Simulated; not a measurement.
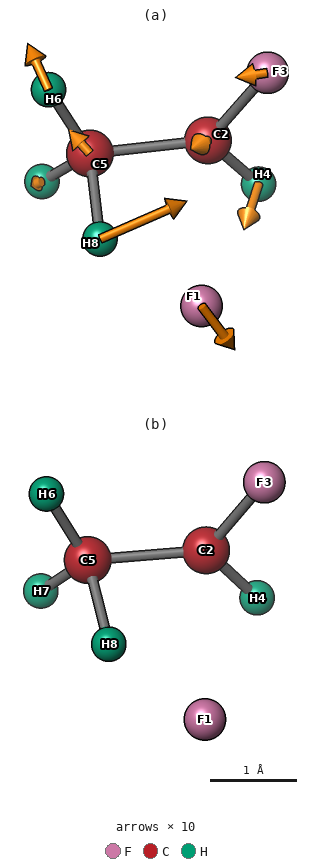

The structure of C2H4F2 before (top) and after (bottom) a constrained relaxation, at one scale. The orange arrows give the displacements, magnified 10 times.

Style: ball-and-stick. Shown at a tilt.

The reaction that was planned forms F1–H8 and breaks F1–C2, C5–H8 (atoms numbered from 1 in input order).

These are results of RKS PBE0-D4/def2-SVP, not measurements. Settings: held fixed: the distance between atoms 1 (F) and 8 (H), the distance between atoms 1 (F) and 2 (C), the distance between atoms 5 (C) and 8 (H), counting from 1; force threshold 0.04 eV/Å; at most 150 steps.

Q: Summarise the run.

A: The energy falls by 8.29 kJ/mol in 3 accepted moves (4 points after the start). Largest force component left free by the constraints: 0.98 eV/Å at the start, 0.039 eV/Å at the end. The line search rejected the trial step at point 3 of the run, counted from 0. The atom that moves furthest after the best rigid fit is H8 (0.11 Å). Largest moves by element: H 0.11 Å, F 0.07 Å, C 0.04 Å. Among the contacts that change: C2–F3 1.305 → 1.285 Å, C2–H4 1.081 → 1.094 Å. Bond angles that change, for instance: C2–C5–H8 94.0° → 85.7°, H6–C5–H8 107.1° → 111.0°.

Time and hardware: the PBE0-D4/def2-SVP run behind this (8 atoms in its input) took 14 s on 2 threads of Arm Neoverse N1. Command: `dft run in.yaml --threads 2 --pin off --events-out ev --progress --plain --max-ram 4352MiB`. The host was shared with other jobs. The program was a development build.
